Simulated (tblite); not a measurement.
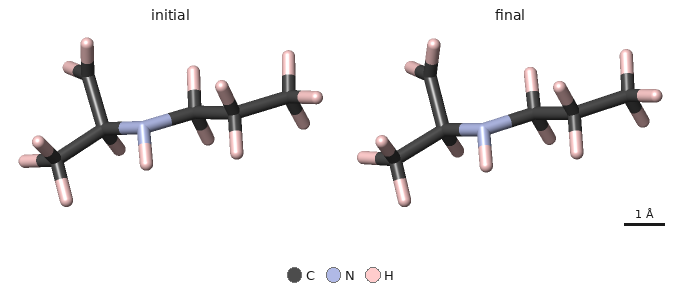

The structure of C$_{6}$H$_{14}$N (multiplicity 2) before (left) and after (right) a relaxation, at one scale.

Style: stick. Shown at a tilt.

Computed with tblite 0.8.0, GFN2-xTB geometry optimisation, gas phase. 

What changed between the two?

Answer. The largest move after the best rigid fit is that of an H atom, 0.18 Å. Largest moves by element: H 0.18 Å, C 0.05 Å, N 0.05 Å. Near-neighbour distances that change, for instance: C–H 1.093 → 1.071 Å, C–H 1.105 → 1.086 Å, C–H 1.091 → 1.107 Å, C–C 1.529 → 1.545 Å. Bond angles that change, for instance: C–C–H 112.5° → 109.2°, H–C–H 106.3° → 109.2°, N–C–H 110.1° → 107.4°. After 56 geometry steps the energy has fallen by 7.37 kJ/mol.

Timing: the GFN2-xTB geometry optimisation behind this (21 atoms in its input) took 0.34 s on one thread of Arm Neoverse V1, with a peak memory of 0.18 GiB. The host was shared, so the time is rough.
